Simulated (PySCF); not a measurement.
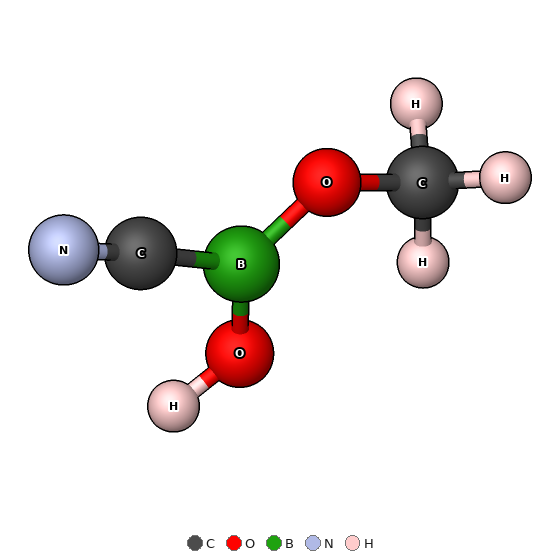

Structure of C₂H₄BNO₂, SMILES COB(O)C#N.

Simulated rotational absorption lines between 18 and 26 GHz at 10 K: rigid rotor with the equilibrium constants and dipole of one optimised conformer (PBE0-D3(BJ)/def2-SVP, PySCF), commonest isotopes; no centrifugal distortion, hyperfine structure, internal rotation or nuclear-spin weights; lines within 1 MHz of each other are summed. Lines of different type are drawn apart.

What are the rotational constants, and what kind of rotor is it?

Answer. Rotational constants A, B, C = 8.143, 2.228, 1.769 GHz; Ray's κ = −0.86, an asymmetric top on the prolate side.

Which dipole components drive the lines?

Answer.
|μa|, |μb|, |μc| = 3.27, 2.05, 0.00 D; a-type lines carry 75 % of the intensity in this range.

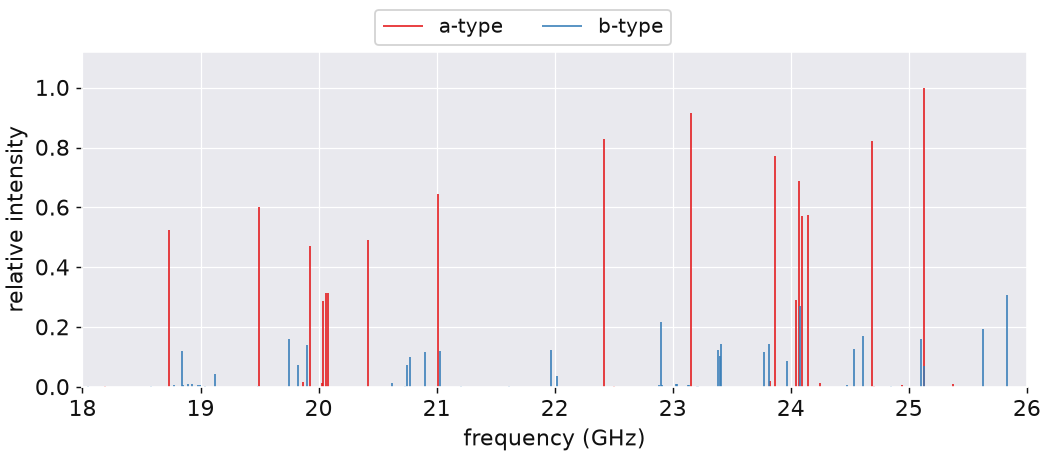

Known limits of this run: coarse grid, loose stop and no frequency check, small forces are noise and the end may be a saddle.

Run time: the PBE0-D3(BJ)/def2-SVP geometry optimisation behind this (10 atoms in its input) took 42 s (wall time) on one thread of Arm Neoverse V1, with a peak memory of 0.42 GiB. The host was shared with other jobs.
